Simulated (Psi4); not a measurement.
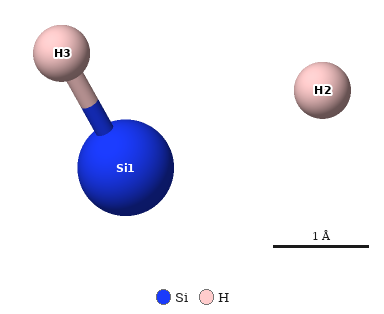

Fig. 1: The structure as given in the input (ball-and-stick view, seen at a tilt; atoms are numbered from 1 in the order of the input). Sticks are drawn by distance; a stretched bond gets none, so the picture shows separate pieces. Bond lengths as drawn: H–Si 1.53 Å.

**Single-point calculation of SiH$_{2}$ (part 1 of 2)**

- system: SiH$_{2}$
- method: DLPNO-CCSD(T)/def2-TZVP, RHF (Psi4 1.11)

A bond length was changed on purpose from its optimised value.

**Input file (input.inp)**
```
memory 1600 MB

molecule {
  Si    -1.156954     0.413600    -0.581652
  H      0.840300     0.578600     0.522500
  H     -1.014854    -1.102200    -0.676952
  symmetry c1
}

set {
  basis def2-TZVP
  reference rhf
  puream true
  scf_type df
  num_frozen_docc 5
  pno_convergence loose
}

E, wfn = energy('dlpno-ccsd(t)', return_wfn=True)
print_variables()
```

Launched with:
```bash
psi4 -i input.inp -o input.out -n 1
```

**Output**
```
Psi4 1.11 release

   => Loading Basis Set <=

    Name: DEF2-TZVP
    Role: ORBITAL
    Keyword: BASIS

         ---------------------------------------------------------
                                   SCF
                              RHF Reference
                        1 Threads,   1525 MiB Core
         ---------------------------------------------------------

  ==> Geometry <==

    Molecular point group: c1
    Full point group: Cs

    Geometry (in Angstrom), charge = 0, multiplicity = 1:

       Center              X                  Y                   Z               Mass
    ------------   -----------------  -----------------  -----------------  -----------------
         SI          -0.079350042036     0.045616634197     0.000000000000    27.976926534650
         H            2.202732978490     0.211439633350    -0.000000000000     1.007825032230
         H            0.000000854836    -1.477743984686    -0.000000000000     1.007825032230

  Running in c1 symmetry.

  Rotational constants: A =      7.47279  B =      3.29613  C =      2.28726 [cm^-1]
  Rotational constants: A = 224028.64242  B =  98815.40128  C =  68570.19862 [MHz]
  Nuclear repulsion =    8.285131106307690

  Charge       = 0
  Multiplicity = 1
  Electrons    = 16
  Nalpha       = 8
  Nbeta        = 8

  ==> Algorithm <==

  SCF Algorithm Type is DF.
  DIIS enabled.
  MOM disabled.
  Fractional occupation disabled.
  Guess Type is SAD.
  Energy threshold   = 1.00e-08
  Density threshold  = 1.00e-08
  Integral threshold = 1.00e-12

  ==> Primary Basis <==

  Basis Set: DEF2-TZVP
    Blend: DEF2-TZVP
    Number of shells: 21
    Number of basis functions: 49
    Number of Cartesian functions: 54
    Spherical Harmonics?: true
    Max angular momentum: 3

   => Loading Basis Set <=

    Name: (DEF2-TZVP AUX)
    Role: JKFIT
    Keyword: DF_BASIS_SCF

  ==> Integral Setup <==

  DFHelper Memory: AOs need 0.004 GiB; user supplied 1.118 GiB.
  SCF_SUBTYPE=INCORE selected. In-core MEM_DF algorithm will be used.
  Using in-core AOs.

  ==> MemDFJK: Density-Fitted J/K Matrices <==

    J tasked:                   Yes
    K tasked:                   Yes
    wK tasked:                   No
    Memory [MiB]:              1144
    Algorithm:                 Core
    Schwarz Cutoff:           1E-12
    Mask sparsity (%):       0.0000
    Fitting Condition:        1E-10

   => Auxiliary Basis Set <=

  Basis Set: (DEF2-TZVP AUX)
    Blend: DEF2-UNIVERSAL-JKFIT
    Number of shells: 50
    Number of basis functions: 164
    Number of Cartesian functions: 195
    Spherical Harmonics?: true
    Max angular momentum: 4

  Minimum eigenvalue in the overlap matrix is 1.8017571347E-02.
  Reciprocal condition number of the overlap matrix is 4.4774702851E-03.
    Using symmetric orthogonalization.

  ==> Pre-Iterations <==

  SCF Guess: Superposition of Atomic Densities via on-the-fly atomic UHF (no occupation information).

   -------------------------
    Irrep   Nso     Nmo
   -------------------------
     A         49      49
   -------------------------
    Total      49      49
   -------------------------

  ==> Iterations <==

                           Total Energy        Delta E     RMS |[F,P]|

   @DF-RHF iter SAD:  -289.26391715284586   -2.89264e+02   0.00000e+00
   @DF-RHF iter   1:  -289.94450244454225   -6.80585e-01   2.78511e-03 ADIIS/DIIS
   @DF-RHF iter   2:  -289.95273343750029   -8.23099e-03   7.03586e-04 ADIIS/DIIS
   @DF-RHF iter   3:  -289.95358605092389   -8.52613e-04   2.08823e-04 ADIIS/DIIS
   @DF-RHF iter   4:  -289.95379796802894   -2.11917e-04   3.32318e-05 DIIS
   @DF-RHF iter   5:  -289.95380336455315   -5.39652e-06   6.31840e-06 DIIS
   @DF-RHF iter   6:  -289.95380356703885   -2.02486e-07   1.88284e-06 DIIS
   @DF-RHF iter   7:  -289.95380359049142   -2.34526e-08   4.26016e-07 DIIS
   @DF-RHF iter   8:  -289.95380359180996   -1.31854e-09   1.00471e-07 DIIS
   @DF-RHF iter   9:  -289.95380359188567   -7.57154e-11   2.25542e-08 DIIS
   @DF-RHF iter  10:  -289.95380359188857   -2.89901e-12   3.13835e-09 DIIS
  Energy and wave function converged.

  ==> Post-Iterations <==

    Orbital Energies [Eh]
    ---------------------

    Doubly Occupied:

       1A    -68.855490     2A     -6.196918     3A     -4.298492
       4A     -4.297110     5A     -4.296507     6A     -0.656167
       7A     -0.411122     8A     -0.330083

    Virtual:

       9A     -0.011593    10A      0.057384    11A      0.144991
      12A      0.258448    13A      0.295898    14A      0.300477
      15A      0.320347    16A      0.332286    17A      0.337178
      18A      0.344473    19A      0.413692    20A      0.481876
      21A      0.504023    22A      0.650668    23A      1.128698
      24A      1.140406    25A      1.149701    26A      1.163599
      27A      1.164190    28A      1.168980    29A      1.175198
      30A      1.181107    31A      1.191861    32A      1.201175
      33A      1.262144    34A      1.353997    35A      1.425456
      36A      1.437906    37A      1.541963    38A      1.802621
      39A      1.808670    40A      2.116364    41A      2.120345
      42A      2.222713    43A      2.524916    44A      2.786191
      45A      2.947201    46A      6.526865    47A      6.589225
      48A      6.623050    49A      9.996284

    Final Occupation by Irrep:
              A
    DOCC [     8 ]
    NA   [     8 ]
    NB   [     8 ]

  @DF-RHF Final Energy:  -289.95380359188857

   => Energetics <=

    Nuclear Repulsion Energy =              8.2851311063076896
    One-Electron Energy =                -417.7940925466584758
    Two-Electron Energy =                 119.5551578484622155
    Total Energy =                       -289.9538035918885726

Computation Completed

Properties will be evaluated at   0.000000,   0.000000,   0.000000 [a0]

Properties computed using the SCF density matrix

 Multipole Moments:

 ------------------------------------------------------------------------------------
     Multipole            Electronic (a.u.)      Nuclear  (a.u.)        Total (a.u.)
 ------------------------------------------------------------------------------------

 L = 1.  Multiply by 2.5417464519 to convert [e a0] to [Debye]
 Dipole X            :         -2.9679936            2.0632658           -0.9047278
 Dipole Y            :          1.0090470           -1.1861272           -0.1770802
 Dipole Z            :         -0.0000000           -0.0000000           -0.0000000
 Magnitude           :                                                    0.9218947

 ------------------------------------------------------------------------------------

	total time  =          1 seconds =       0.02 minutes

  //>>>>>>>>>>>>>>>>>>>>>>>>>>>>>>>>>>>//
  //           DLPNO-CCSD(T)           //
  //<<<<<<<<<<<<<<<<<<<<<<<<<<<<<<<<<<<//

   => Loading Basis Set <=

    Name: (DEF2-TZVP AUX)
    Role: RIFIT
    Keyword: DF_BASIS_CC

   --------------------------------------------
                    DLPNO-CCSD
   --------------------------------------------

  DLPNO convergence set to LOOSE.

  Detailed DLPNO thresholds and cutoffs:
    T_CUT_PNO        = 1.0000e-06
    T_DIAG_SCALE     = 3.0000e-02
    T_CORE_SCALE     = 1.0000e-02
    T_CUT_TRACE      = 9.0000e-01
    T_CUT_ENERGY     = 9.0000e-01
    T_CUT_PAIRS      = 1.0000e-03
    T_CUT_PAIRS_MP2  = 1.0000e-06
    T_CUT_PRE        = 1.0000e-06
    T_CUT_DO_PRE     = 3.0000e-02
    T_CUT_MKN        = 1.0000e-03
    T_CUT_PNO_MP2    = 1.0000e-08
    T_CUT_TRACE_MP2  = 9.9000e-01
    T_CUT_ENERGY_MP2 = 9.9000e-01
    T_CUT_DO         = 2.0000e-02
    T_CUT_DO_IJ      = 1.0000e-05
    T_CUT_DO_UV      = 1.0000e-05
    T_CUT_CLMO       = 1.0000e-04
    T_CUT_CPAO       = 1.0000e-04
    S_CUT            = 1.0000e-08
    F_CUT            = 1.0000e-05
    INTS_TOL (AO)    = 1.0000e-10
    MIN_PNOS         =      5

  ==> Basis Set Information <==

   ----------------------------------------------
      NBF   NFRZC   NACT   NDOCC   NVIR   NAUX
   ----------------------------------------------
       49      5      3       8      41    143
   ----------------------------------------------

  ==> Boys Localizer <==

    Convergence =   1.000E-12
    Maxiter     =        1000

    Iteration                   Metric       Residual
    @Boys    0   4.7426775617161603E+00              -
    @Boys    1   1.5615417407510453E+01   2.292532E+00
    @Boys    2   1.5649401744498894E+01   2.176332E-03
    @Boys    3   1.5649413061691142E+01   7.231709E-07
    @Boys    4   1.5649413061724516E+01   2.132616E-12
    @Boys    5   1.5649413061724552E+01   2.270190E-15

    Boys Localizer converged.

  ==> Crude Prescreening (Determines Semicanonical-MP2 Pairs) <==

    T_CUT_MKN set to 1.000e-01
    T_CUT_DO  set to 4.000e-02

  ==> Forming Local MO Domains <==

    Auxiliary BFs per Local MO:
      Average =  123 AUX BFs (1 atoms)
      Min     =  113 AUX BFs (1 atoms)
      Max     =  128 AUX BFs (2 atoms)

    Projected AOs per Local MO:
      Average =   45 PAOs (2 atoms)
      Min     =   43 PAOs (2 atoms)
      Max     =   49 PAOs (3 atoms)

    Local MOs per Local MO:
      Average =    3 LMOs
      Min     =    3 LMOs
      Max     =    3 LMOs

    Screened 0 of 9 LMO pairs (0.00 %)
             0 pairs met overlap criteria
             3 pairs met energy criteria

    Screened LMO pair energy =  0.000000000000

  ==> Merging LMO Domains into LMO Pair Domains <==

    Auxiliary BFs per Local MO pair:
      Average =  129 AUX BFs (2 atoms)
      Min     =  113 AUX BFs (1 atoms)
      Max     =  143 AUX BFs (3 atoms)

    Local MOs per Local MO pair:
      Average =    3 LMOs
      Min     =    3 LMOs
      Max     =    3 LMOs

    Projected AOs per Local MO pair:
      Average =   47 PAOs (2 atoms)
      Min     =   43 PAOs (2 atoms)
      Max     =   49 PAOs (3 atoms)

  ==> Transforming 3-Index Integrals to LMO/PAO basis <==

  ==> Initial semi-canonical MP2 prescreening of pairs <==

  ==> Semi-Canonical MP2 Pair Prescreening <==

    Eliminated Pairs (SC-LMP2)         = 0
    Surviving Pairs                    = 9
    Surviving Pairs / Non-dipole Pairs = (100.00 %)
    Eliminated Pair dE                 = 0.000000000000

  ==> Refined Prescreening (Determines Strong and Weak Pairs) <==

    T_CUT_MKN reset to 1.000e-03
    T_CUT_DO  reset to 2.000e-02

  ==> Forming Local MO Domains <==

    Auxiliary BFs per Local MO:
      Average =  143 AUX BFs (3 atoms)
      Min     =  143 AUX BFs (3 atoms)
      Max     =  143 AUX BFs (3 atoms)

    Projected AOs per Local MO:
      Average =   49 PAOs (3 atoms)
      Min     =   49 PAOs (3 atoms)
      Max     =   49 PAOs (3 atoms)

    Local MOs per Local MO:
      Average =    3 LMOs
      Min     =    3 LMOs
      Max     =    3 LMOs

  ==> Merging LMO Domains into LMO Pair Domains <==

    Auxiliary BFs per Local MO pair:
      Average =  143 AUX BFs (3 atoms)
      Min     =  143 AUX BFs (3 atoms)
      Max     =  143 AUX BFs (3 atoms)

    Local MOs per Local MO pair:
      Average =    3 LMOs
      Min     =    3 LMOs
      Max     =    3 LMOs

    Projected AOs per Local MO pair:
      Average =   49 PAOs (3 atoms)
      Min     =   49 PAOs (3 atoms)
      Max     =   49 PAOs (3 atoms)

    Coefficient sparsity in AO -> LMO transform:   0.00 %
    Coefficient sparsity in AO -> PAO transform:   0.00 %
    Coefficient sparsity in combined transforms:   0.00 %

    Storing transformed LMO/LMO, LMO/PAO, and PAO/PAO integrals in sparse format.
    Required memory: 0.003 GiB (0.00 % reduction from dense format)

  ==> Transforming 3-Index Integrals to LMO/PAO basis <==

  ==> Determining Strong and Weak Pairs (Refined Prescreening Step) <==

  ==> Forming Pair Natural Orbitals (for LMP2) <==

    Natural Orbitals per Local MO pair:
      Avg:  41 NOs
      Min:  41 NOs
      Max:  41 NOs

      Avg Occ Number Tol: 1.063e-08
      Min Occ Number Tol: 7.895e-10
      Max Occ Number Tol: 2.180e-08

      Avg Trace Sum: 1.000000
      Min Trace Sum: 1.000000
      Max Trace Sum: 1.000000

      Avg Energy Ratio: 1.000000
      Min Energy Ratio: 1.000000
      Max Energy Ratio: 1.000000

    PNO truncation energy = 0.000000000000

  ==> PNO-LMP2 Memory Estimate <==
```

The Psi4 run behind this (3 atoms in its input) needed 4.2 s of wall time on one thread of AMD EPYC 7B13 (Zen 3). The host was shared, so the time is rough.
